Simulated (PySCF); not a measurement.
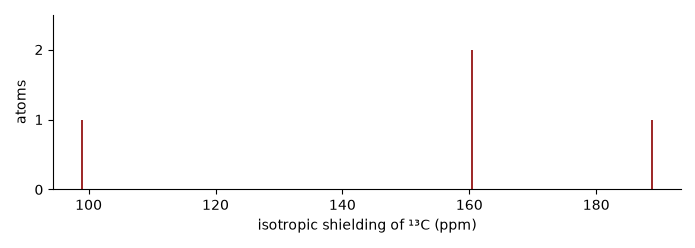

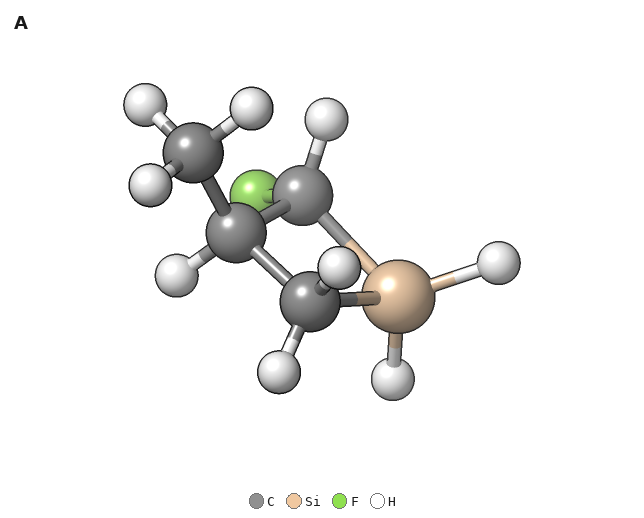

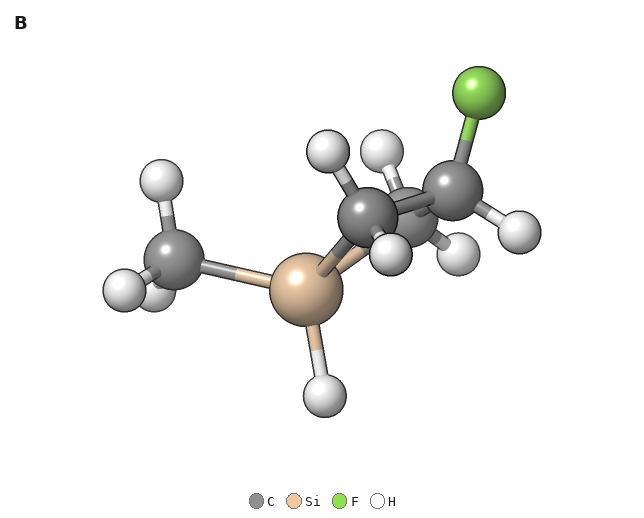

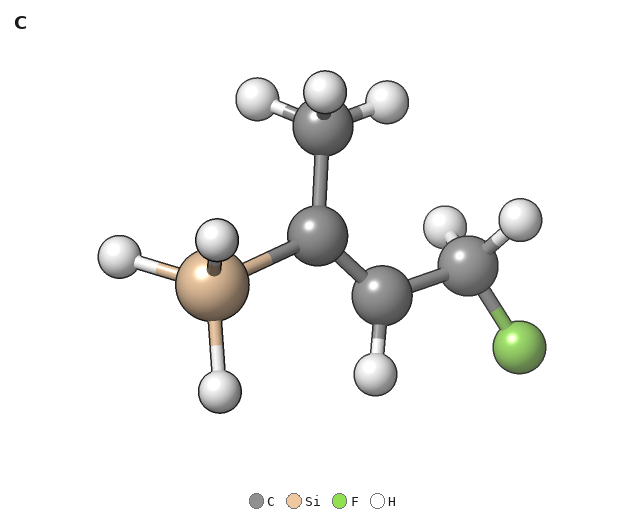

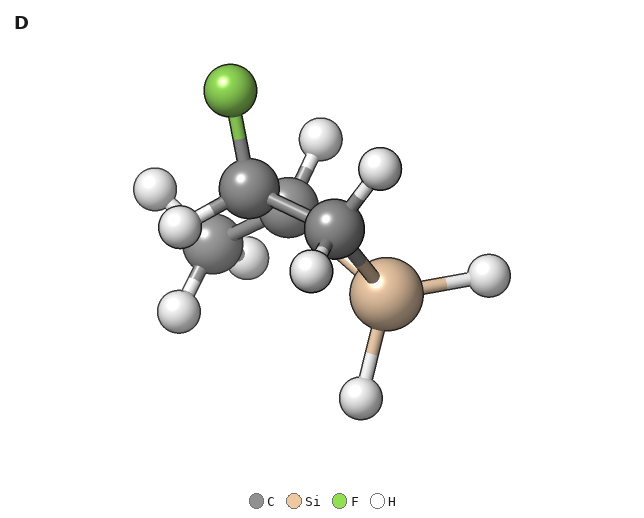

The sticks are computed shieldings of one of the molecules, for one fixed geometry (GFN2-xTB) with near-equal lines merged to their mean. Low shielding means a high chemical shift. Method: GIAO PBE0/pcSseg-1 NMR shielding, non-relativistic, gas phase (PySCF 2.14.0).

Match the spectrum to a structure.

Answer. B, `C[Si@H]1C[C@@H](F)C1`. Its 4 C atoms give lines at 98.9, 160.5 (2 atoms), 188.8 ppm.

The geometry is semi-empirical. Around Si such bond lengths and angles can be off by a tenth of an ångström or more and by several degrees, and values that hang on the shape move with them.

Run times: 4 timed runs behind this (PBE0/pcSseg-1 NMR shielding; inputs of 15 atoms) took 16 to 36 s of wall time each, on one thread of Arm Neoverse V1 or Intel Xeon at 2.7 GHz. The hosts were shared, so the times are rough.
